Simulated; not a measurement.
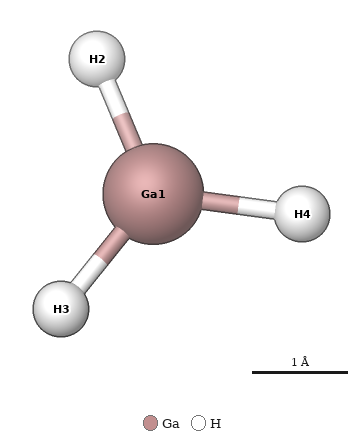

Fig. 1: The starting structure (ball-and-stick view, seen at a tilt; atoms are numbered from 1 in the order of the input). Sticks mark near contacts. Bond lengths as drawn: Ga–H 1.58 Å.

**Run report: GaH₃ (charge +1), geometry relaxation**

The run: geometry relaxation of GaH₃, charge +1, multiplicity 2. Method and program: HF/3-21G, UHF.

The geometry was optimised with HF/3-21G. Figures and captions count atoms from 1; the log counts them from 0 in places.

## Input file
```yaml
crystal:
  periodic: [false, false, false]
  atoms:
    - {symbol: Ga, position_ang: [0.013820, -0.015048, -0.005067]}
    - {symbol: H, position_ang: [1.262524, 0.346802, 0.895263]}
    - {symbol: H, position_ang: [-0.556916, -1.489849, -0.009577]}
    - {symbol: H, position_ang: [-0.664128, 1.097895, -0.900919]}
basis:
  gaussian:
    orbitals: 3-21G.json
total_charge: 1
magnetization:
  spin_polarized: true
  initial_magnetization: 1
hamiltonian:
  xc: hf
relax: {}
```

Machine: 1 thread of Arm Neoverse V2, 112 GiB of memory available, shared host.

Command:
```bash
dft run job.yaml --threads 1 --pin off --max-ram 3480MiB --events-out events.jsonl --progress --plain --runs-dir runs
```

## Log
```
The last accepted step is kept in runs//last_step.txt (removed where the run ends without a failure and the disk answers)
Functional definition: HF
  name "HF"
  exchange = exact_x
  correlation = 0
276 factors; integrals over basis functions are off by at most 1.2e-4 eV
mean field evaluation 1: about -52113.3914 eV, gradient 7.2e0 eV
mean field evaluation 2: about -52113.3947 eV, gradient 7.2e0 eV
mean field evaluation 4: about -52114.1649 eV, gradient 1.2e0 eV
mean field evaluation 8: about -52114.2008 eV, gradient 1.8e-3 eV
mean field evaluation 16: about -52114.0677 eV, gradient 1.8e0 eV
mean field evaluation 32: about -52114.2008 eV, gradient 2.3e-2 eV
mean field evaluation 64: about -52114.1809 eV, gradient 5.8e-1 eV
mean field evaluation 96: about -52114.0167 eV, gradient 1.9e0 eV
mean field -52114.20085636 eV, -1915.1615571971 hartree, gradient 1.4e-6 eV, S^2 0.841496; 6 other end points of the search recorded, 0 dependent functions left out
the calculation of the forces begins
reference -52114.20085636 eV, -1915.1615571971 hartree; 17, 16 occupied and 12, 13 virtual orbitals, 276 factors
WARN: the results are in doubt because the forces break the atoms' symmetry
relax step   1: F+E_penalty+E_count = -52114.20085636 eV  Δ(F+E_penalty+E_count) = +0.000e0 eV  max|allowed force component| = 2.797e0 eV/Å  Δτ_max = 0.0000 Å  (195 SCF iters, accepted)
these checks for a lower state are left out or cut short: starts, cluster_reference, orbital_swaps, neighbouring_geometries, increment
276 factors; integrals over basis functions are off by at most 1.7e-4 eV
mean field -52114.89533863 eV, -1915.1870789500 hartree, gradient 2.2e-5 eV, S^2 0.837788; 0 other end points of the search recorded, 0 dependent functions left out
[... from here on the field's lines of each further geometry are left out, up to the last ...]
relax step   2: F+E_penalty+E_count = -52114.89533863 eV  Δ(F+E_penalty+E_count) = -6.945e-1 eV  max|allowed force component| = 6.083e-1 eV/Å  Δτ_max = 0.1956 Å  (28 SCF iters, accepted)
relax step   3: F+E_penalty+E_count = -52115.06745433 eV  Δ(F+E_penalty+E_count) = -1.721e-1 eV  max|allowed force component| = 3.278e-1 eV/Å  Δτ_max = 0.1932 Å  (30 SCF iters, accepted)
relax step   4: F+E_penalty+E_count = -52115.08787393 eV  Δ(F+E_penalty+E_count) = -2.042e-2 eV  max|allowed force component| = 2.723e-1 eV/Å  Δτ_max = 0.1360 Å  (29 SCF iters, accepted)
relax step   5: F+E_penalty+E_count = -52115.09639688 eV  Δ(F+E_penalty+E_count) = -8.523e-3 eV  max|allowed force component| = 6.951e-2 eV/Å  Δτ_max = 0.0459 Å  (25 SCF iters, accepted)
relax step   6: F+E_penalty+E_count = -52115.09687177 eV  Δ(F+E_penalty+E_count) = -4.749e-4 eV  max|allowed force component| = 1.232e-2 eV/Å  Δτ_max = 0.0048 Å  (24 SCF iters, accepted)
relax step   7: F+E_penalty+E_count = -52115.09690559 eV  Δ(F+E_penalty+E_count) = -3.382e-5 eV  max|allowed force component| = 4.528e-3 eV/Å  Δτ_max = 0.0019 Å  (26 SCF iters, accepted)
relax step   8: F+E_penalty+E_count = -52115.09690705 eV  Δ(F+E_penalty+E_count) = -1.459e-6 eV  max|allowed force component| = 2.457e-3 eV/Å  Δτ_max = 0.0002 Å  (26 SCF iters, accepted)
relax step   9: F+E_penalty+E_count = -52115.09690850 eV  Δ(F+E_penalty+E_count) = -1.450e-6 eV  max|allowed force component| = 5.642e-3 eV/Å  Δτ_max = 0.0003 Å  (25 SCF iters, accepted)
relax step  10: F+E_penalty+E_count = -52115.09691226 eV  Δ(F+E_penalty+E_count) = -3.761e-6 eV  max|allowed force component| = 9.528e-3 eV/Å  Δτ_max = 0.0004 Å  (25 SCF iters, accepted)
relax step  11: F+E_penalty+E_count = -52115.09693486 eV  Δ(F+E_penalty+E_count) = -2.260e-5 eV  max|allowed force component| = 1.923e-2 eV/Å  Δτ_max = 0.0010 Å  (24 SCF iters, accepted)
relax step  12: F+E_penalty+E_count = -52115.09766894 eV  Δ(F+E_penalty+E_count) = -7.341e-4 eV  max|allowed force component| = 1.088e-1 eV/Å  Δτ_max = 0.0086 Å  (24 SCF iters, accepted)
relax step  13: F+E_penalty+E_count = -52115.12030662 eV  Δ(F+E_penalty+E_count) = -2.264e-2 eV  max|allowed force component| = 6.038e-1 eV/Å  Δτ_max = 0.0496 Å  (29 SCF iters, accepted)
relax step  14: F+E_penalty+E_count = -52115.28200509 eV  Δ(F+E_penalty+E_count) = -1.617e-1 eV  max|allowed force component| = 9.577e-1 eV/Å  Δτ_max = 0.1360 Å  (28 SCF iters, accepted)
relax step  15: F+E_penalty+E_count = -52115.40264982 eV  Δ(F+E_penalty+E_count) = -1.206e-1 eV  max|allowed force component| = 1.190e0 eV/Å  Δτ_max = 0.1967 Å  (28 SCF iters, accepted)
relax step  16: F+E_penalty+E_count = -52115.46866868 eV  Δ(F+E_penalty+E_count) = -6.602e-2 eV  max|allowed force component| = 5.062e-1 eV/Å  Δτ_max = 0.0602 Å  (25 SCF iters, accepted)
relax step  17: F+E_penalty+E_count = -52115.52726838 eV  Δ(F+E_penalty+E_count) = -5.860e-2 eV  max|allowed force component| = 8.206e-2 eV/Å  Δτ_max = 0.2000 Å  (29 SCF iters, accepted)
relax step  18: F+E_penalty+E_count = -52115.53756086 eV  Δ(F+E_penalty+E_count) = -1.029e-2 eV  max|allowed force component| = 3.016e-2 eV/Å  Δτ_max = 0.1570 Å  (24 SCF iters, accepted)
relax step  19: F+E_penalty+E_count = -52115.53867068 eV  Δ(F+E_penalty+E_count) = -1.110e-3 eV  max|allowed force component| = 1.564e-2 eV/Å  Δτ_max = 0.0475 Å  (22 SCF iters, accepted)
the calculation of the forces begins
reference -52115.53877214 eV, -1915.2107246954 hartree; 17, 16 occupied and 12, 13 virtual orbitals, 276 factors
relax step  20: F+E_penalty+E_count = -52115.53877214 eV  Δ(F+E_penalty+E_count) = -1.015e-4 eV  max|allowed force component| = 1.145e-3 eV/Å  Δτ_max = 0.0109 Å  (22 SCF iters, accepted)
276 factors; integrals over basis functions are off by at most 4.6e-4 eV
mean field evaluation 224: about -52114.8417 eV, gradient 6.5e0 eV
```

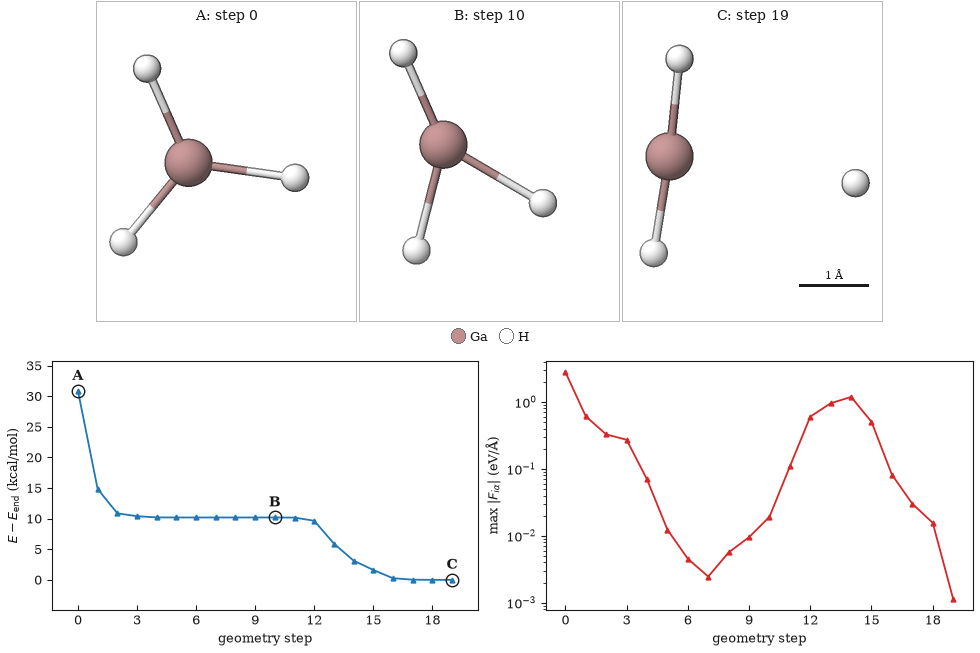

Fig. 2: Frames of the relaxation (ball-and-stick view, seen at a tilt) above the curves, on which the letters mark them (the first geometry is step 0 here and step 1 in the log).

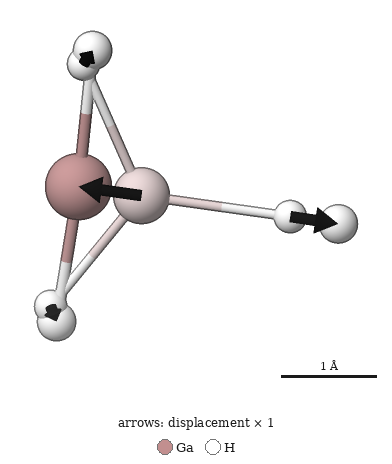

Fig. 3: Start (faint) and end (solid) with the displacements as black arrows, at true length (ball-and-stick view, seen at a tilt). The two geometries are laid on each other by the best rigid fit. Over 19 geometry steps the energy falls by 30.9 kcal/mol. The largest force component goes from 2.8 to 0.0011 eV/Å. Ga1 moves most after the best rigid fit: 0.67 Å. By element the largest moves are Ga 0.67 Å, H 0.51 Å. Among the contacts that change: Ga1–H4 1.581 → 2.763 Å, Ga1–H2 1.581 → 1.532 Å. Bonds break: Ga1–H4 (1.58 → 2.76 Å). Among the angles that change: H2–Ga1–H3 120.0° → 176.9°. (Atoms are counted from 1 in the order of the input.)

```
mean field -52115.53877214 eV, -1915.2107246954 hartree, gradient 1.8e-5 eV, S^2 0.750120; 1 other end points of the search recorded, 0 dependent functions left out
the calculation of the forces begins
reference -52115.53877214 eV, -1915.2107246954 hartree; 17, 16 occupied and 12, 13 virtual orbitals, 276 factors
Total energy: -52115.53877214 eV, -1915.2107246954 hartree
Atom 0 at     0.316079    -0.470748     0.381736 Å, force     0.000118    -0.000602     0.000278 eV/Å
Atom 1 at     1.332854     0.557736     0.886746 Å, force    -0.000606     0.000579    -0.000670 eV/Å
Atom 2 at    -0.663106    -1.556602    -0.074954 Å, force     0.000012    -0.001121     0.000361 eV/Å
Atom 3 at    -0.930527     1.409414    -1.213828 Å, force     0.000476     0.001145     0.000030 eV/Å
Dipole moment:    -0.010960     0.016711    -0.014083 e Å
```

## Trajectory as extended XYZ (Å, eV, eV/Å), 20 frames, from step=1 to step=20
```
4
Properties=species:S:1:pos:R:3:forces:R:3 step=1 energy=-52114.20086
Ga    0.0138   -0.0150   -0.0051    2.7975   0.8104   2.0171
H     1.2625    0.3468    0.8953   -0.3195  -0.0925  -0.2304
H    -0.5569   -1.4898   -0.0096   -1.2070  -1.1306  -0.6276
H    -0.6641    1.0979   -0.9009   -1.2710   0.4127  -1.1592
4
Properties=species:S:1:pos:R:3:forces:R:3 step=2 energy=-52114.89534
Ga    0.1632    0.0282    0.1027    0.6083   0.1760   0.4387
H     1.3792    0.3806    0.9794    0.0277   0.0081   0.0200
H    -0.6939   -1.4346   -0.1378   -0.3297   0.1925  -0.3272
H    -0.7933    0.9655   -0.9645   -0.3063  -0.3765  -0.1314
4
Properties=species:S:1:pos:R:3:forces:R:3 step=3 energy=-52115.06745
Ga    0.2481    0.0528    0.1638   -0.3163  -0.0921  -0.2279
H     1.4532    0.4021    1.0327    0.1257   0.0365   0.0906
H    -0.7797   -1.3017   -0.2488    0.0830   0.3278  -0.0345
H    -0.8662    0.7867   -0.9681    0.1076  -0.2722   0.1719
4
Properties=species:S:1:pos:R:3:forces:R:3 step=4 energy=-52115.08787
Ga    0.2730    0.0600    0.1818   -0.2723  -0.0794  -0.1962
H     1.4828    0.4107    1.0541    0.0014   0.0005   0.0010
H    -0.8121   -1.1853   -0.3112    0.1374  -0.0039   0.1127
H    -0.8883    0.6545   -0.9449    0.1335   0.0828   0.0825
4
Properties=species:S:1:pos:R:3:forces:R:3 step=5 energy=-52115.09640
Ga    0.2573    0.0554    0.1705   -0.0695  -0.0208  -0.0499
H     1.4684    0.4065    1.0437   -0.0055  -0.0015  -0.0040
H    -0.7955   -1.2205   -0.2868    0.0362   0.0490   0.0141
H    -0.8750    0.6983   -0.9477    0.0388  -0.0267   0.0398
4
Properties=species:S:1:pos:R:3:forces:R:3 step=6 energy=-52115.09687
Ga    0.2554    0.0548    0.1692   -0.0027  -0.0018  -0.0016
H     1.4668    0.4061    1.0426   -0.0123  -0.0034  -0.0089
H    -0.7939   -1.2159   -0.2869    0.0074   0.0120   0.0023
H    -0.8731    0.6948   -0.9451    0.0076  -0.0069   0.0083
4
Properties=species:S:1:pos:R:3:forces:R:3 step=7 energy=-52115.09691
Ga    0.2553    0.0547    0.1691    0.0045  -0.0003   0.0038
H     1.4661    0.4059    1.0420   -0.0045  -0.0010  -0.0034
H    -0.7935   -1.2141   -0.2872    0.0005   0.0010   0.0001
H    -0.8725    0.6933   -0.9442   -0.0005   0.0002  -0.0005
4
Properties=species:S:1:pos:R:3:forces:R:3 step=8 energy=-52115.09691
Ga    0.2553    0.0547    0.1691    0.0008  -0.0025   0.0014
H     1.4659    0.4058    1.0419   -0.0004   0.0005  -0.0005
H    -0.7934   -1.2139   -0.2872    0.0006   0.0011   0.0001
H    -0.8725    0.6932   -0.9442   -0.0009   0.0009  -0.0010
4
Properties=species:S:1:pos:R:3:forces:R:3 step=9 energy=-52115.09691
Ga    0.2554    0.0544    0.1693   -0.0015  -0.0056   0.0005
H     1.4658    0.4058    1.0418    0.0019   0.0019   0.0009
H    -0.7933   -1.2137   -0.2871    0.0011   0.0020   0.0003
H    -0.8726    0.6932   -0.9442   -0.0015   0.0017  -0.0017
4
Properties=species:S:1:pos:R:3:forces:R:3 step=10 energy=-52115.09691
Ga    0.2554    0.0541    0.1694   -0.0025  -0.0095   0.0009
H     1.4657    0.4059    1.0417    0.0032   0.0033   0.0015
H    -0.7932   -1.2135   -0.2871    0.0018   0.0033   0.0004
H    -0.8727    0.6933   -0.9443   -0.0025   0.0029  -0.0029
4
Properties=species:S:1:pos:R:3:forces:R:3 step=11 energy=-52115.09694
Ga    0.2555    0.0531    0.1697   -0.0024  -0.0192   0.0041
H     1.4657    0.4062    1.0416    0.0026   0.0056   0.0004
H    -0.7930   -1.2133   -0.2870    0.0046   0.0085   0.0011
H    -0.8729    0.6938   -0.9447   -0.0048   0.0051  -0.0055
4
Properties=species:S:1:pos:R:3:forces:R:3 step=12 energy=-52115.09767
Ga    0.2564    0.0452    0.1730   -0.0339  -0.1088   0.0063
H     1.4643    0.4081    1.0399    0.0322   0.0350   0.0152
H    -0.7908   -1.2101   -0.2863    0.0264   0.0455   0.0072
H    -0.8746    0.6966   -0.9469   -0.0246   0.0283  -0.0288
4
Properties=species:S:1:pos:R:3:forces:R:3 step=13 energy=-52115.12031
Ga    0.2590   -0.0015    0.1895   -0.1885  -0.6038   0.0348
H     1.4511    0.4189    1.0259    0.2065   0.2096   0.1023
H    -0.7754   -1.2068   -0.2748    0.1283   0.2309   0.0323
H    -0.8794    0.7292   -0.9609   -0.1463   0.1632  -0.1694
4
Properties=species:S:1:pos:R:3:forces:R:3 step=14 energy=-52115.28201
Ga    0.2539   -0.1324    0.2261   -0.1092  -0.9577   0.2091
H     1.4175    0.4739    0.9814    0.1859   0.3106   0.0542
H    -0.7530   -1.2565   -0.2412    0.1752   0.2583   0.0618
H    -0.8631    0.8548   -0.9867   -0.2519   0.3888  -0.3251
4
Properties=species:S:1:pos:R:3:forces:R:3 step=15 energy=-52115.40265
Ga    0.2746   -0.3138    0.2993    1.1896   0.8580   0.6982
H     1.4009    0.5282    0.9511   -0.2191  -0.1166  -0.1415
H    -0.7178   -1.2485   -0.2151   -0.8951  -1.0104  -0.4119
H    -0.9024    0.9738   -1.0556   -0.0754   0.2689  -0.1448
4
Properties=species:S:1:pos:R:3:forces:R:3 step=16 energy=-52115.46867
Ga    0.2876   -0.3232    0.3128    0.4753   0.2804   0.2984
H     1.3927    0.5319    0.9433   -0.0306   0.0251  -0.0326
H    -0.7208   -1.2997   -0.2016   -0.3979  -0.5062  -0.1654
H    -0.9042    1.0309   -1.0748   -0.0468   0.2007  -0.1003
4
Properties=species:S:1:pos:R:3:forces:R:3 step=17 energy=-52115.52727
Ga    0.2953   -0.3928    0.3407    0.0821   0.0040   0.0652
H     1.3584    0.5566    0.9078   -0.0316  -0.0010  -0.0253
H    -0.7004   -1.4471   -0.1392   -0.0377  -0.0682  -0.0093
H    -0.8980    1.2231   -1.1295   -0.0128   0.0652  -0.0306
4
Properties=species:S:1:pos:R:3:forces:R:3 step=18 energy=-52115.53756
Ga    0.3169   -0.4467    0.3749    0.0125  -0.0109   0.0134
H     1.3537    0.5451    0.9076    0.0084   0.0263  -0.0013
H    -0.6736   -1.5120   -0.0973   -0.0237  -0.0302  -0.0098
H    -0.9417    1.3534   -1.2055    0.0028   0.0147  -0.0023
4
Properties=species:S:1:pos:R:3:forces:R:3 step=19 energy=-52115.53867
Ga    0.3172   -0.4666    0.3814    0.0012  -0.0047   0.0024
H     1.3396    0.5550    0.8930   -0.0156  -0.0108  -0.0093
H    -0.6663   -1.5483   -0.0801    0.0129   0.0122   0.0067
H    -0.9353    1.3996   -1.2146    0.0015   0.0033   0.0002
4
Properties=species:S:1:pos:R:3:forces:R:3 step=20 energy=-52115.53877
Ga    0.3161   -0.4707    0.3817    0.0001  -0.0006   0.0003
H     1.3329    0.5577    0.8867   -0.0006   0.0006  -0.0007
H    -0.6631   -1.5566   -0.0750    0.0000  -0.0011   0.0004
H    -0.9305    1.4094   -1.2138    0.0005   0.0011   0.0000
```

## Results in brief

```csv
quantity,value
outcome,converged
total energy,−1915.210725 hartree
basis functions,29
largest force,0.001 eV/Å
⟨S²⟩,0.750
SCF solution under orbital rotations,stable
wall time,3.3 s
peak memory,0.084 GiB
```
